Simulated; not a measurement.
## CsPdBr3 (cubic perovskite) (Pm-3m): Hubbard U and Hund's J by constrained RPA

Wanted: the parameters of a Hubbard-Kanamori model for CsPdBr3 (cubic perovskite) (Pm-3m).

Program: an electronic-structure code. Level of theory: non-magnetic LDA, then constrained RPA, plane waves, PAW. Results are calculated unless marked as measured.

The structure was built from a prototype and need not be the compound's stable phase.

### Step 1. The structure

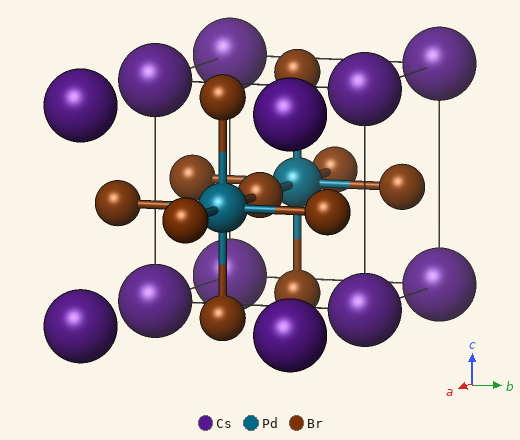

The starting structure, seen slightly off an axis (caesium purple, palladium blue, bromine brown). 2×1×1 cells are drawn. Some periodic images of atoms are drawn too.

The structure was relaxed with LDA. The structure type comes from a generator and need not be one that this composition takes. The structure was generated from a model, not taken from a measurement. The runs that relaxed it are not among those shown. The program's search for lower electronic states was switched off, so nothing shows that the state found is the lowest. Spin-orbit coupling is left out unless a step names it. The default PAW set here is soft_2. Its files were made with PBE.

### Step 2. LDA bands and orbital weights

This step: DFT, LDA, plane waves, PAW.

Contents of input.yaml:

```yaml
crystal:
  lattice:
    - [0.0, -5.12698412, 0.0]
    - [0.0, 0.0, 5.12698412]
    - [-5.12698412, 0.0, 0.0]
  atoms:
    - { symbol: Cs, position: [0.0, 0.0, 0.0] }
    - { symbol: Pd, position: [0.5, 0.5, 0.5] }
    - { symbol: Br, position: [0.5, 0.5, 0.0] }
    - { symbol: Br, position: [0.5, 0.0, 0.5] }
    - { symbol: Br, position: [0.0, 0.5, 0.5] }
kpoints:
  mp_grid: { grid: [4, 4, 4] }
  band_path:
    path:
      - [[0.0, 0.0, 0.0], [0.0, 0.5, 0.0], [0.5, 0.5, 0.0], [0.0, 0.0, 0.0], [0.5, 0.5, 0.5], [0.0, 0.5, 0.0]]
      - [[0.5, 0.5, 0.5], [0.5, 0.5, 0.0]]
    npoints: 10
hamiltonian:
  xc: lda
scf:
  occupations: { method: gaussian, width: 0.08 }
  n_extra_bands: 19
  max_iter: 150
  lower_state_search: "off"
output:
  eigenvalues: true
  forces: true
  stress: true
  fatbands: true
  write_density: true
  write_potential: true
  elf: true
  volumetric_format: npy
```

Started as:

```bash
dft run input.yaml --threads 4 --pin off --max-ram 9216MiB --backend cpu --events-out ev --progress --plain --runs-dir out
```

Numbers of over 12 decimals in the logs are rounded to 6 here.

What it wrote:

```text
scf.n_extra_bands = 19 over 24 filled bands (N_el = 48.0): the run solves 43 bands
Engine: dft, x86_64-unknown-linux-gnu
Pseudopotentials: kind: paw
Pseudopotential: Cs, paw, valence charge 9, recommended cutoff 420 eV (normal), Cs.paw
Pseudopotential: Pd, paw, valence charge 18, recommended cutoff 420 eV (normal), Pd.paw
Pseudopotential: Br, paw, valence charge 7, recommended cutoff 420 eV (normal), Br.paw
Functional definition: SPW92
  exchange = slater_x
  correlation = pw_c
Crystal: 5 atoms, lattice volume = 134.768 Å³
Basis set: ecut = 420 eV, 2601 PW (Γ)
Bands: 43, of which v1, the nominal top of the filled ones, is band 24 counted from 1 (23 counted from 0)
Symmetry: 48 space group operations
Space group: Pm-3m (ITA 221), of the structure as read, at distance tolerance 5.1e-5 Å
k-points: 10 of 64
Non-local potential: Cs, projectors of the file, l = 0: 3, l = 1: 2, l = 2: 2, l = 3: 2
Non-local potential: Pd, projectors of the file, l = 0: 2, l = 1: 2, l = 2: 2, l = 3: 1
Non-local potential: Br, projectors of the file, l = 0: 2, l = 1: 2, l = 2: 2
PAW form: soft (Blöchl's): semilocal exchange-correlation on the pseudo side does not see the compensation charge
PAW frozen core: Cs, regenerated for the run's functional, and the local potential with it (the file was generated under x = pbe(κ = 0.804, μ = 0.219515), c = pbe(β = 0.066725))
PAW frozen core: Pd, regenerated for the run's functional, and the local potential with it (the file was generated under x = pbe(κ = 0.804, μ = 0.219515), c = pbe(β = 0.066725))
PAW frozen core: Br, regenerated for the run's functional, and the local potential with it (the file was generated under x = pbe(κ = 0.804, μ = 0.219515), c = pbe(β = 0.066725))
PAW one-centre angular grid: Cs, 194 points (default); XC on 64 Gauss nodes
PAW one-centre angular grid: Pd, 590 points (default); XC on 64 Gauss nodes
PAW one-centre angular grid: Br, 110 points (default); XC on 64 Gauss nodes
Initial density: superposition of atomic densities (neutral atoms: chi_scale 0, normalization atom), corrected by the library's trained network
Initial wavefunctions: pseudopotential atomic-orbital guess
Functional: x = slater, c = lda
SCF iter   1: F=—  HF=-20435.839801 eV  |F-HF|=—  |Δ(HF+E_count)|=         —  Δρ=6.41e-3  dr2=5.05e-2  ethr=1.77e-3  ⟨swp⟩=6.4  Hψ=2135  notcnv=0  defer=75
preconditioner: auto → Resta (q_TF=auto, 2.297 Å⁻¹)  ε∞=3.1  [insulator: Δε(μ)=0.101 eV  Ē_g=13.739 eV  σ=0.080 eV  W_gap=0.59  n_scr=26 (ndim 8)  ℏωp=19.7 eV  f_vac=0.009  D(μ)=5.21/eV (n_scr^D=32)  ε∞_Penn≈3.1]
SCF iter   2: F=—  HF=-20435.832440 eV  |F-HF|=—  |Δ(HF+E_count)|=   7.36e-3  Δρ=2.64e-3  dr2=7.12e-3  ethr=1.05e-4  ⟨swp⟩=2.1  Hψ=695  notcnv=0  defer=104
SCF iter   3: F=—  HF=-20435.831339 eV  |F-HF|=—  |Δ(HF+E_count)|=   1.10e-3  Δρ=6.89e-4  dr2=6.82e-4  ethr=1.48e-5  ⟨swp⟩=1.3  Hψ=332  notcnv=0  defer=104
SCF iter   4: F=—  HF=-20435.831273 eV  |F-HF|=—  |Δ(HF+E_count)|=   6.62e-5  Δρ=1.36e-4  dr2=2.84e-5  ethr=1.42e-6  ⟨swp⟩=2.3  Hψ=473  notcnv=0  defer=104
SCF iter   5: F=—  HF=-20435.831269 eV  |F-HF|=—  |Δ(HF+E_count)|=   3.50e-6  Δρ=2.64e-5  dr2=1.46e-6  ethr=5.92e-8  ⟨swp⟩=2.2  Hψ=501  notcnv=0  defer=104
SCF iter   6: F=-20435.831269 eV  HF=-20435.831269 eV  |F-HF|=2.81e-8  |Δ(HF+E_count)|=   3.22e-7  Δρ=5.25e-6  dr2=5.31e-8  ethr=2.08e-10  ⟨swp⟩=16.8  Hψ=3958  notcnv=0
SCF 1 converged in 6 iterations: F = -20435.831269 eV  dr2 = 5.31e-8
  greatest PAW one-centre occupation: 0.998 electrons in one spin orbital (limit 2), on the Pd atom at site 1 (counted from 0), in its partial waves of l = 0
NSCF: frozen V_eff on 62 k-points
SCF converged after 6 iterations
Free energy (F): -20435.831269 eV
Harris-Foulkes:  -20435.831269 eV  (|F-HF|=2.81e-8)
Internal energy: -20435.815117 eV  (E = F + TS)
E sigma→0 (E₀):  -20435.823193 eV
Entropy (-TS):   -0.016152 eV (-3.230 meV/atom)
Fermi energy:    6.736125 eV
--- Per-component energies (eV) ---
  E_band       = -395.226703
  E_kinetic    = 1060.356694
  E_local      = -4359.466166  (includes V_loc(G=0)·N_el)
  E_nonlocal   = 472.907787
  E_hartree    = 1738.880411
  E_xc         = -1125.141488
  E_vxc        = -653.936115  (∫ρ·V_xc dr)
  E_paw        = -15009.084199  (= ΣΔE_a)
  E_vpaw       = -392.851833  (= ΣTr[D̂ρ^β])
  E_aug_tail   = 0.000179  (compensation charges beyond the density's cutoff)
  E_ewald      = -3215.839160
  E_core_change = 1.570824  (= ΣΔE_core)
  E_smearing   = -0.016152  (= −TS)
  E_closure    = 0.000000  (closes the sum)
  Σ components = -20435.831269   (vs F -20435.831269, Δ=0.00e0)
--- Forces (eV/Å), atoms counted from 1 ---
  atom   1  Cs     0.00000000     0.00000000     0.00000000
  atom   2  Pd    -0.00000000     0.00000000    -0.00000000
  atom   3  Br    -0.00000000     0.00000000    -0.00000000
  atom   4  Br    -0.00000000     0.00000000     0.00000000
  atom   5  Br    -0.00000000     0.00000000     0.00000000
  max |Σ_I F_I| component: 1.02e-28 eV/Å
--- Stress (GPa, compression-positive) ---
       -0.006152       0.000000      -0.000000
        0.000000      -0.006152       0.000000
       -0.000000       0.000000      -0.006152
  P = ⅓ Tr σ = -0.0062 GPa (-0.062 kbar)
--- Band table (eV; the first three rows and the last of 10) ---
  k-point 0: bands = [... 20 lower, 4.5643, 4.5643, 5.2227, 5.2227, 5.2227, 9.1432, 10.7335, 10.7335, ... 15 higher]
  k-point 1: bands = [... 20 lower, 4.8044, 4.8044, 5.4019, 5.4019, 5.6811, 10.4040, 11.4033, 11.5570, ... 15 higher]
  k-point 2: bands = [... 20 lower, 4.7827, 4.7827, 5.6461, 5.6461, 5.9472, 12.3709, 12.6370, 12.6629, ... 15 higher]
  k-point 9: bands = [... 20 lower, 5.6495, 5.6495, 5.6495, 8.6117, 8.6117, 11.3795, 11.3795, 11.3795, ... 15 higher]
```

It took 4.8 s on 4 threads of Intel Xeon Platinum 8259CL at 2.50GHz (Skylake/Cascade Lake), shared host; peak memory 0.58 GiB.

Numbers from this step:

| Quantity | Value |
| --- | --- |
| pressure | -0.006152 GPa |

The electronic bands at the labelled points (eV, zero at the Fermi level):

```
    point  band 21  band 22  band 23  band 24  band 25  band 26  band 27  band 28
        Γ    -2.17    -2.17    -1.51    -1.51    -1.51     2.41     4.00     4.00
        X    -1.95    -1.95    -1.09    -1.09    -0.79     5.63     5.90     5.93
        M    -1.36    -1.23    -1.23    -1.22     1.86     6.19     6.48     6.60
        Γ    -2.17    -2.17    -1.51    -1.51    -1.51     2.41     4.00     4.00
        R    -1.09    -1.09    -1.09     1.88     1.88     4.64     4.64     4.64
        X    -1.95    -1.95    -1.09    -1.09    -0.79     5.63     5.90     5.93
jump to R    -1.09    -1.09    -1.09     1.88     1.88     4.64     4.64     4.64
        M    -1.36    -1.23    -1.23    -1.22     1.86     6.19     6.48     6.60
```

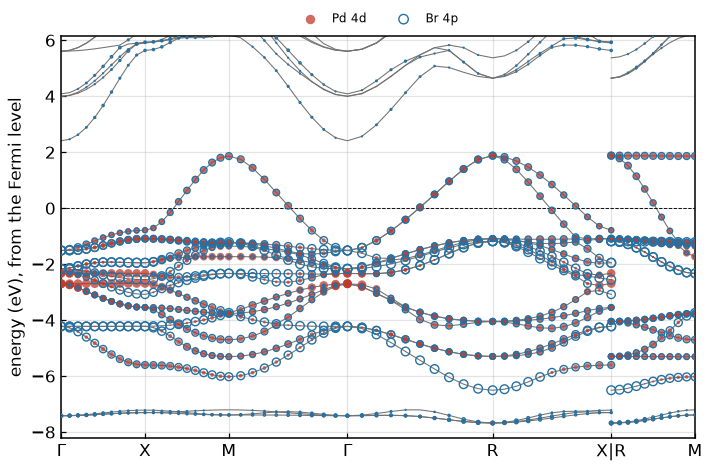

Electronic bands along the path; dots are coloured as in the legend, and their area grows with the weight.

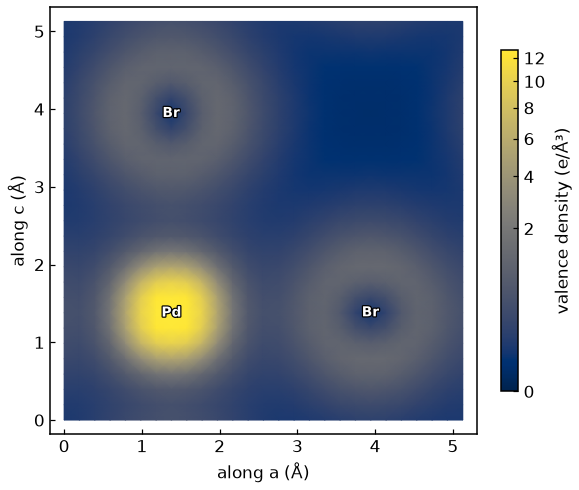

Valence density in the ac plane at fractional y = 0.500, with atoms of Pd and Br within 0.2 Å of it. It is the smooth field of the valence electrons, not physical close to the nuclei. The map starts off the cell's origin, so that atoms lie inside it. The colour scale is stretched toward low values.

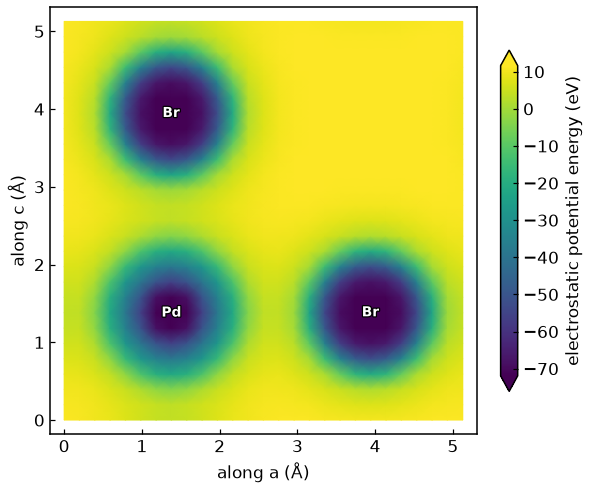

Electrostatic potential energy in the ac plane at fractional y = 0.500, with atoms of Pd and Br within 0.2 Å of it. With pseudopotentials it is smooth inside the atoms' cores, unlike the true potential. The map starts off the cell's origin, so that atoms lie inside it.

(Part 1 of 2 ends here.)

[Paths, hosts, dates, memory and timing lines, banners, echoed tables and standing remarks are left out of the program output.]

[Logs are printed without paths, hosts, clocks, repeated set-up lines and the standing remarks that a program may print on its own settings, such as how far it seeks lower states.]

[Runs of the session that timed out or met a known fault of the program may be left out.]

[Hosts, paths, dates, database ids (printed as entryN), source tags and the programs' standing remarks are cut or masked in the printed files.]
